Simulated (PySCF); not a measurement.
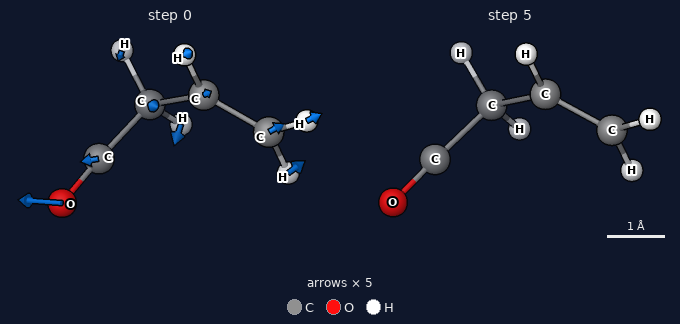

The structure of C$_{4}$H$_{5}$O (charge +1) before (left) and after (right) a relaxation, at one scale. The blue arrows give the displacements, magnified 5 times.

Style: ball-and-stick. Shown at a tilt.

The start comes from GFN2-xTB.

The calculation used PBE0-D3(BJ)/def2-SVP geometry optimisation, gas phase (PySCF). 

### Describe what moved and what it gained.

The atom that moves furthest after the best rigid fit is the O atom (0.19 Å). Largest moves by element: O 0.19 Å, H 0.09 Å, C 0.07 Å. Among the contacts that change: C–C 1.380 → 1.432 Å, C–C 1.550 → 1.524 Å, C–H 1.078 → 1.094 Å, C–C 1.318 → 1.332 Å. Bond angles that change, for instance: C–C–H 112.6° → 107.0°, C–C–C 102.6° → 107.7°, C–C–H 111.3° → 106.3°. After 5 geometry steps the energy has fallen by 2.47 kcal/mol. The largest force component goes from 1.4 to 0.023 eV/Å. The run took about 24 core-seconds on a shared host.
